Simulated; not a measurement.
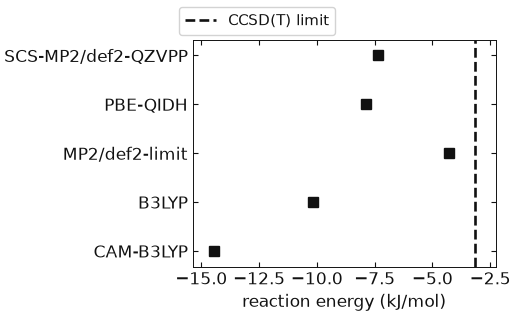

Electronic reaction energy of B₂GeNH₇ ([BH2][GeH2][BH]N) + CH₄ (C) → CH₅B (BC) + BGeNH₆ (N[BH][GeH3]) (SMILES in brackets) at several levels (functionals in def2-TZVPP unless a basis is named), isolated molecules at PBE0-D4 triple-zeta geometries, minima by their frequencies, no zero-point or thermal terms. The line is frozen-core CCSD(T) at the basis limit (MP2 extrapolated from triple and quadruple zeta, plus CCSD(T) less MP2 in a smaller set). PBE-QIDH holds a correlation term that converges slowly with the basis, so part of the distance to the limit is basis error. No dispersion term is added to PBE-QIDH. The distance of SCS-MP2/def2-QZVPP to the limit includes basis error.

**What range do the values span, the line included?**

From −14.5 kJ/mol (CAM-B3LYP) to −3.2 kJ/mol (CCSD(T) limit).

**What do zero-point energy and temperature add?**

Zero-point change −4.7 kJ/mol; at 298.15 K and 1 bar the CCSD(T) limit plus thermal terms gives an enthalpy of reaction of −10.0 and a free energy of −15.5 kJ/mol (harmonic PBE0-D4 modes, ideal gas).

Known limits of this run: no scalar relativity up to krypton; outer-core shells are correlated without core-valence functions, which makes the correlated values less sure; one conformer of each flexible molecule.
